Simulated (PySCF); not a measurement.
## Electronic structure of C$_{5}$H$_{6}$O$_{2}$S$_{2}$ (SMILES CS(=O)(=O)c1ccsc1) in real space

Input

```
{"job": {"xc": "wB97X-D", "basis": "pcSseg-1", "solvent": "chloroform", "kind": "nmr", "pop": true}, "charge": 0, "multiplicity": 1}
C     -2.046777    -0.648009     0.616085
S     -1.285824     0.611372    -0.394829
O     -1.583225     0.288695    -1.787088
O     -1.635728     1.906105     0.182412
C      0.448140     0.363249    -0.144422
C      1.227054    -0.597160    -0.849951
C      2.537334    -0.554742    -0.459126
S      2.811250     0.650339     0.739149
C      1.167621     1.118001     0.745491
H     -1.721848    -1.636684     0.269582
H     -3.127654    -0.523327     0.463972
H     -1.780499    -0.477940     1.666119
H      0.825904    -1.258717    -1.617971
H      3.367091    -1.159050    -0.824054
H      0.792747     1.925858     1.372718
```

Run with:

```sh
OMP_NUM_THREADS=1 python ens_run.py task.json out
```

Geometry: PBE0-D3(BJ)/def2-SVP.

Computed with PySCF, wB97X-D/pcSseg-1, SCF density, in a chloroform solvent model, non-relativistic.

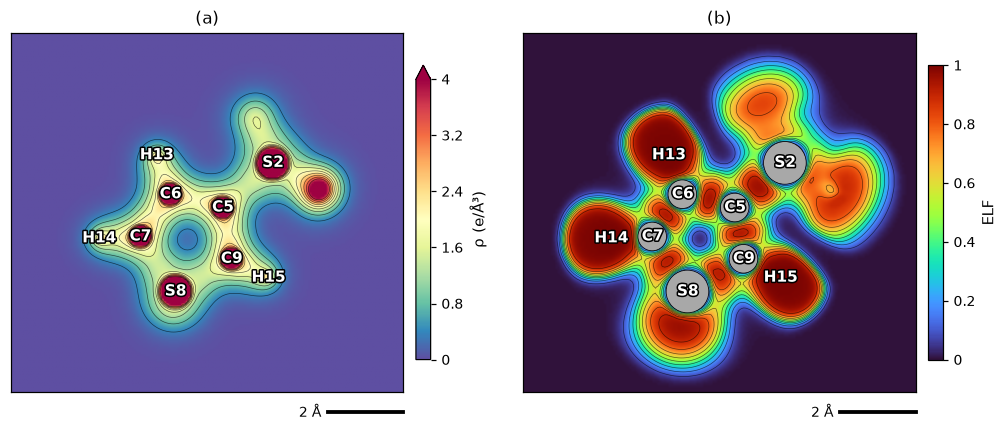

Figure 1. (a) electron density; (b) electron localisation function on the plane of atoms C5, C6 and H13. Grey discs cover the atomic cores in the ELF map.

> Read the bonding off the picture.

- The plane passes through S, C and H nuclei.
- C–C (1.37 Å): the density is about 2.1 e/Å³ at the midpoint; the ELF peaks at about 0.95 between the atoms (a covalent bond).
- C–S (1.71 Å): ρ at the midpoint is about 1.5 e/Å³; the ELF peaks at about 0.90 between the atoms: a covalent bond.
- C–H (1.09 Å): the density is about 2 e/Å³ at the midpoint; the ELF climbs to about 1 towards the hydrogen, as it does in any bond to H: an ordinary covalent bond to hydrogen.
- C–C (1.42 Å): ρ at the midpoint is about 1.9 e/Å³; the ELF peaks at about 0.95 between the atoms, as expected for localised, covalent bonding.
- C–S (1.77 Å): ρ at the midpoint is about 1.5 e/Å³; the ELF peaks at about 0.95 between the atoms, as expected for a shared electron pair.
- The ELF also peaks beside S8, O4 and O3, away from the bonds: lone-pair regions.

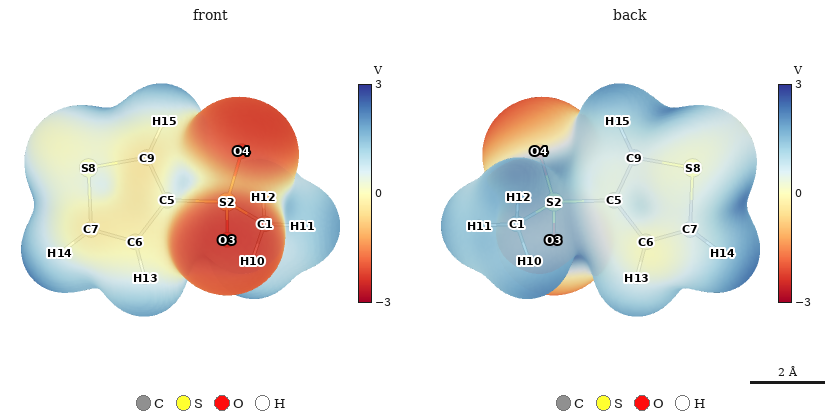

Figure 2. The electrostatic potential painted on the density surface at 0.004 e/bohr³, seen from the front and from behind; the colour scale runs from red (negative) to blue (positive).

> Where is the surface potential most negative and most positive?

The most negative region (about −2.3 V, or −53 kcal/mol for a unit charge) lies over O3 and O4, the most positive (about +2.2 V, or +51 kcal/mol for a unit charge) over C7, S8 and H14.

Timing: the wB97X-D/pcSseg-1 NMR shielding run behind this (15 atoms in its input) needed 48 s on one thread of Arm Neoverse V2, with a peak memory of 1.1 GiB. The host was shared with other jobs, which can slow a run.
